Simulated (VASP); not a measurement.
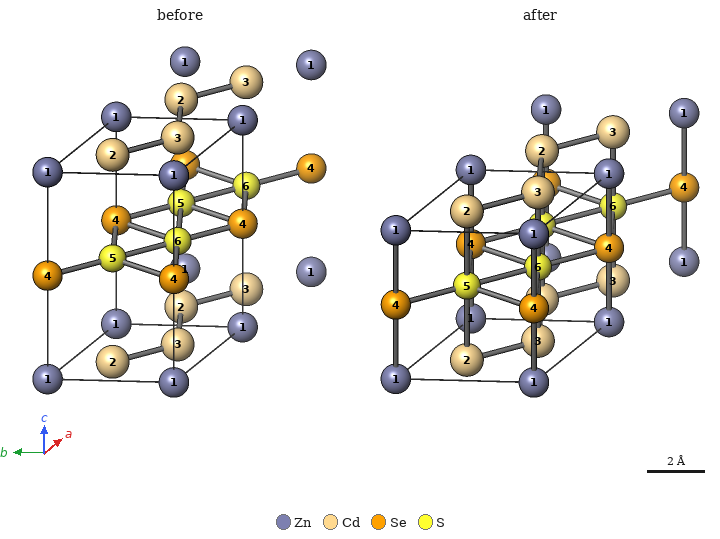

The structure of crystalline ZnCd2SeS2 (a generated structure, set up in P6/mmm) before (left) and after (right) a relaxation, at one scale.

Style: ball-and-stick. Shown: the cell of the calculation, repeated 2 × 1 × 1 with one cell outlined, from a free direction.

The run lets cell and atoms move.

These are results of VASP, Kohn-Sham DFT of a periodic cell, PBE, VASP PAW PBE potentials, recommended, not measurements.

Input
```
SYSTEM = ZnCd2SeS2
PREC = Normal
ENCUT = 520
EDIFF = 1E-4
ISMEAR = 0
SIGMA = 0.15
LREAL = .FALSE.
LASPH = .TRUE.
NELM = 60
ALGO = Fast
ISIF = 3
LWAVE = .FALSE.
LCHARG = .FALSE.
GGA = PE
IBRION = 2
NSW = 24
EDIFFG = -0.08
```

Command:
```bash
cat potpaw_PBE.64/Zn/POTCAR potpaw_PBE.64/Cd/POTCAR potpaw_PBE.64/Se/POTCAR potpaw_PBE.64/S/POTCAR > POTCAR
mpirun -np 1 vasp_std > vasp.out
```

What changed between the two?

The energy falls by 369 meV per atom in 13 geometry steps. All forces vanish by symmetry, so only the cell relaxes. Pressure: 11.06 GPa at the start and −0.12 GPa at the end. The atoms keep their places relative to the cell (all moves are under 0.005 Å). The volume changes by −14.3 %, with a = b 4.445 → 4.859 Å (+9.3 %), c 8.517 → 6.110 Å (−28.3 %). Among the contacts that change: Zn1–Se4 4.259 → 3.055 Å, Cd2–S5 4.259 → 3.055 Å, S5–S6 2.566 → 2.805 Å, Cd2–Cd3 2.566 → 2.805 Å. The space group stays P6/mmm (No. 191). The volume changes by over a tenth within one run on a fixed set of plane waves, so the end point should be relaxed again from the new cell.

Limits of the set-up: without a dispersion correction the spacing of layers or molecules that only dispersion holds together is unreliable.

Run time: the PBE cell relaxation behind this (6 atoms in its input) took 2.8 min of wall time on one MPI rank of Intel Xeon Platinum 8559C (Emerald Rapids). The host was shared with other jobs, which can slow a run.
